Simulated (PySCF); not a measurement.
**Si$_{4}$NH$_{10}$F: NMR shielding calculation**

The run: NMR shielding calculation of Si$_{4}$NH$_{10}$F. Method and program: GIAO PBE0/6-311G** NMR shielding, non-relativistic, gas phase (PySCF 2.14.0).

The geometry comes from this level: GFN2-xTB. It belongs to a series of runs on one base structure; here: PBE0/6-311G**; guess vsap. Figures and captions count atoms from 1; the log counts them from 0 in places.

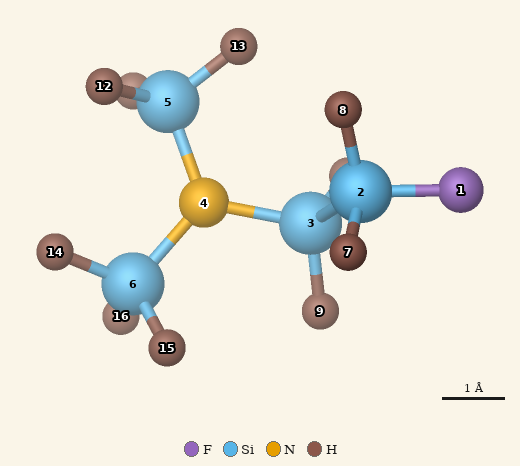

The structure (ball-and-stick view, seen at a tilt; atoms are numbered from 1 in the order of the input). Bond lengths as drawn: F–Si 1.62 Å, H–Si 1.46 to 1.47 Å, N–Si 1.74 to 1.75 Å and Si–Si 2.30 Å.

## Key numbers

| quantity | value |
| --- | --- |
| outcome | converged |
| total energy | −1318.080002 hartree |
| HOMO | −7.39 eV |
| LUMO | −1.19 eV |
| dipole moment | 2.07 D |
| isotropic shielding, F | 441.9 ppm |
| isotropic shielding, Si | 356.4 to 396.3 ppm |
| isotropic shielding, N | 302.3 ppm |
| isotropic shielding, H | 26.3 to 27.2 ppm |
| hardware | 1 CPU thread, shared host |
| wall time | 45 s |
| peak memory | 0.91 GiB |

Settings chosen away from the usual ones: PBE0/6-311G**; guess vsap.

## Input file
```
{"job": {"kind": "nmr", "xc": "PBE0", "basis": "6-311G**", "pop": false, "scf": {"guess": "vsap"}}, "charge": 0, "multiplicity": 1}
F      3.850270     0.280065    -0.249618
Si     2.517025     0.008977     0.630381
Si     0.770120    -0.114185    -0.855363
N     -0.724433    -0.022910     0.055518
Si    -1.329188     1.515602     0.602581
Si    -1.699024    -1.447028     0.283447
H      2.883378    -1.207101     1.361391
H      2.553000     1.117692     1.586320
H      0.725214    -1.373998    -1.615338
H      0.729745     0.955220    -1.868084
H     -2.487563     1.914798    -0.200397
H     -1.710126     1.381456     2.009203
H     -0.238709     2.480586     0.458526
H     -2.519812    -1.241882     1.474215
H     -0.781115    -2.570179     0.474411
H     -2.546382    -1.668169    -0.891120
```

The first line tells a small driver script what to run in PySCF; the rest is the geometry in Å.

Launched with:
```bash
OMP_NUM_THREADS=1 python <driver script> task.json out
```

## What the program printed
```
final grid: 124024 points
cycle   1  E = -1309.6768657802  dE =  6.893e+00  |g| = 3.928e+00  |ddm| = 2.064e+01
cycle   2  E = -1244.2410350450  dE =  6.544e+01  |g| = 1.610e+01  |ddm| = 2.793e+01
cycle   3  E = -1297.0435475292  dE = -5.280e+01  |g| = 9.406e+00  |ddm| = 1.630e+01
cycle   4  E = -1303.6410966853  dE = -6.598e+00  |g| = 7.618e+00  |ddm| = 4.189e+00
cycle   5  E = -1312.9418879108  dE = -9.301e+00  |g| = 4.760e+00  |ddm| = 3.791e+00
cycle   6  E = -1316.5979133117  dE = -3.656e+00  |g| = 2.368e+00  |ddm| = 2.041e+00
cycle   7  E = -1317.9689837303  dE = -1.371e+00  |g| = 6.447e-01  |ddm| = 2.149e+00
cycle   8  E = -1318.0664507482  dE = -9.747e-02  |g| = 2.301e-01  |ddm| = 8.405e-01
cycle   9  E = -1318.0793763386  dE = -1.293e-02  |g| = 5.515e-02  |ddm| = 2.624e-01
cycle  10  E = -1318.0799732341  dE = -5.969e-04  |g| = 1.170e-02  |ddm| = 5.447e-02
cycle  11  E = -1318.0800012265  dE = -2.799e-05  |g| = 2.096e-03  |ddm| = 9.496e-03
cycle  12  E = -1318.0800023408  dE = -1.114e-06  |g| = 3.482e-04  |ddm| = 2.522e-03
cycle  13  E = -1318.0800023708  dE = -2.996e-08  |g| = 8.945e-05  |ddm| = 5.314e-04
cycle  14  E = -1318.0800023727  dE = -1.905e-09  |g| = 4.413e-05  |ddm| = 1.435e-04
cycle  15  E = -1318.0800023730  dE = -3.001e-10  |g| = 7.614e-06  |ddm| = 3.989e-05
converged SCF energy = -1318.0800023730

GIAO shielding tensors (ppm)
atom      isotropic    diamagn.    paramagn.     s11        s22        s33       span
  0 F      441.926     462.956     -21.030    377.496    466.066    482.218    104.722
  1 Si     356.428     876.885    -520.458    298.598    315.187    455.499    156.901
  2 Si     394.713     881.751    -487.038    353.394    365.652    465.093    111.699
  3 N      302.266     330.466     -28.200    293.229    300.328    313.240     20.012
  4 Si     396.316     880.671    -484.355    348.760    372.746    467.441    118.681
  5 Si     395.583     880.484    -484.901    350.996    367.025    468.728    117.732
  6 H       26.279      28.986      -2.707     23.163     25.763     29.911      6.748
  7 H       26.253      29.434      -3.181     23.259     26.037     29.464      6.205
  8 H       26.664      30.647      -3.983     23.238     25.843     30.912      7.675
  9 H       26.648      30.434      -3.786     23.155     25.363     31.427      8.272
 10 H       27.110      29.548      -2.438     23.488     24.950     32.893      9.406
 11 H       27.153      30.426      -3.273     23.806     25.209     32.443      8.638
 12 H       27.047      30.695      -3.649     23.535     26.205     31.400      7.865
 13 H       27.196      30.007      -2.811     23.800     25.632     32.157      8.358
 14 H       27.127      30.365      -3.237     23.365     25.912     32.105      8.740
 15 H       27.095      29.513      -2.419     23.437     24.993     32.854      9.418
```

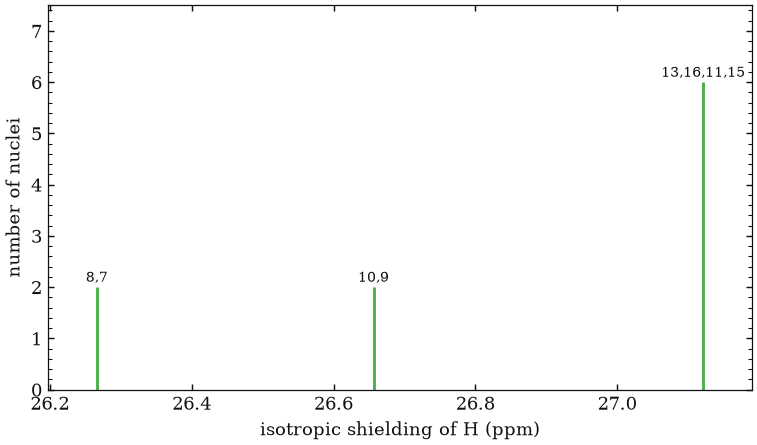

Isotropic shieldings of the hydrogen nuclei in this fixed geometry, labelled by atom number; shielding grows to the right, so chemical shift grows to the left. The least shielded is H8 (26.3 ppm), the most shielded H14 (27.2 ppm).

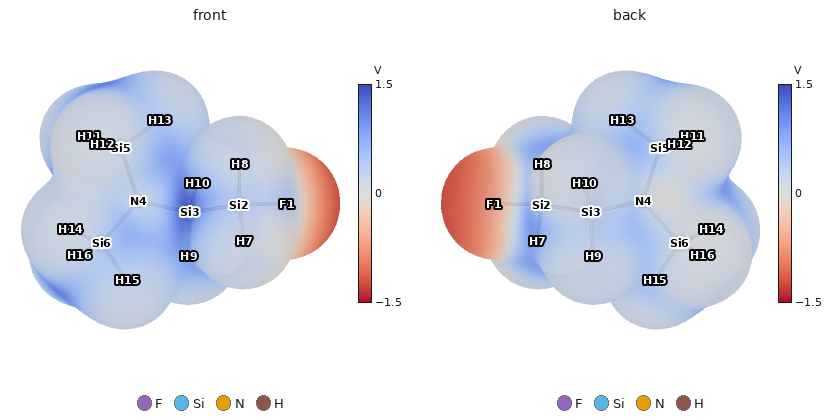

The electrostatic potential painted on the density surface at 0.001 e/bohr³, seen at a tilt and from behind; the colour scale runs from red (negative) to blue (positive). A positive charge is drawn to the negative regions and a negative charge to the positive ones.

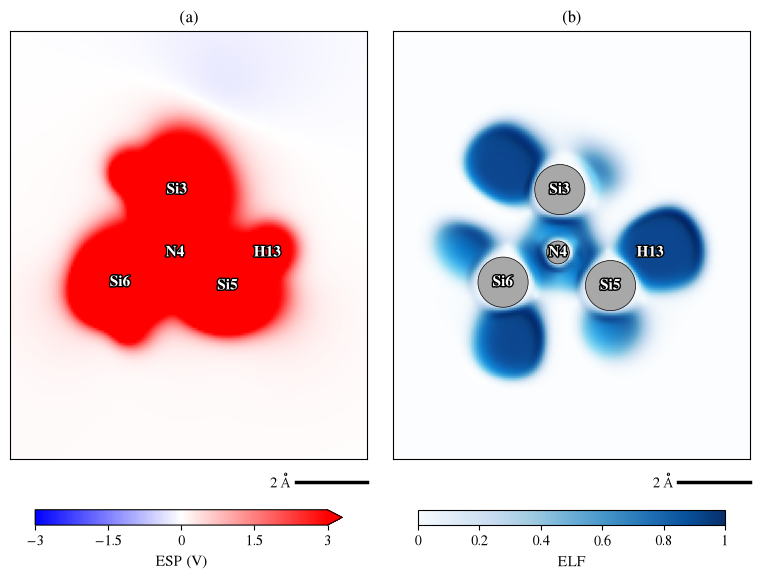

(a) electrostatic potential; (b) ELF on the plane of atoms Si3, N4 and Si6. Grey discs, where drawn, cover atomic cores. Atoms in the plane: Si, N and H. Si–H (1.46 Å): the ELF climbs to about 1 towards the hydrogen, as it does in any bond to H.

Hardware: one thread of Arm Neoverse V1. The machine was shared with other jobs.
